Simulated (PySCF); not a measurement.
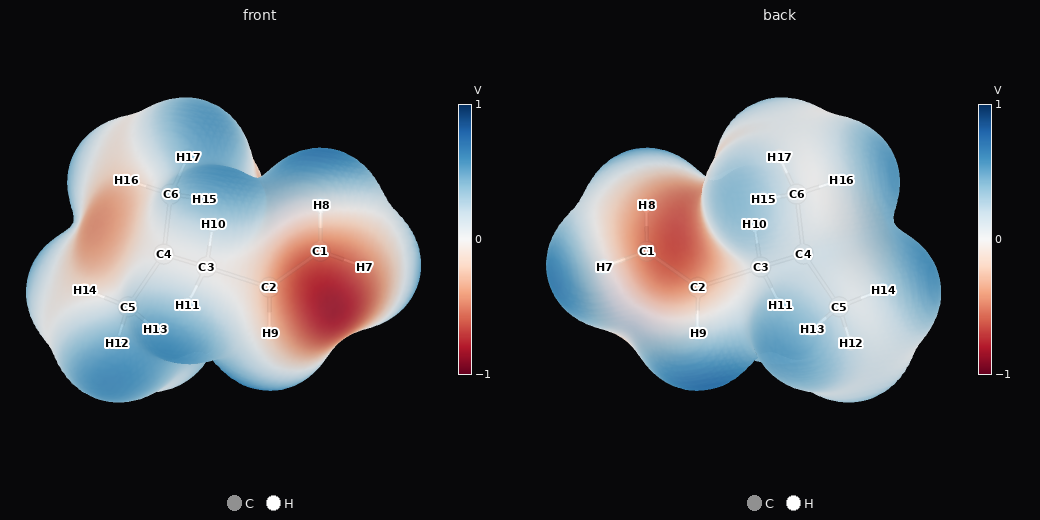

Figure 1: C$_{6}$H$_{11}$ (SMILES C=CC[C](C)C) (doublet). The molecular electrostatic potential painted on the density surface at 0.002 e/bohr³, seen from the front and from behind; the colour scale runs from red (negative) to blue (positive).

Geometry: GFN2-xTB.

All numbers below come from UKS B3LYP, pcH-1 on C H, non-relativistic, mean-field spin-orbit, GIAO (PySCF).

```xyz
17

C     2.4499    0.4722   -0.2233
C     1.5335   -0.4329    0.0713
C     0.4039   -0.2123    1.0429
C    -0.8452   -0.0333    0.2506
C    -1.6154   -1.2224   -0.1949
C    -1.1005    1.2704   -0.4135
H     3.2096    0.2969   -0.9666
H     2.4827    1.4277    0.2743
H     1.5137   -1.3837   -0.4445
H     0.6104    0.6774    1.6421
H     0.3171   -1.0776    1.7050
H    -1.5211   -2.0416    0.5162
H    -1.2694   -1.5897   -1.1699
H    -2.6717   -0.9759   -0.3100
H    -0.6796    1.2968   -1.4269
H    -2.1719    1.4514   -0.5095
H    -0.6527    2.0889    0.1466
```

**Describe the electrostatic potential map.**

The most negative region (about −0.8 V) lies over the π face of C1 and C2, the most positive (about +0.7 V) over H7, H8 and H9.

Cost: the PySCF run behind this (17 atoms in its input) took 30 s on one thread of Intel Xeon 6975P-C, with a peak memory of 0.97 GiB. The host was shared, so the time is rough.
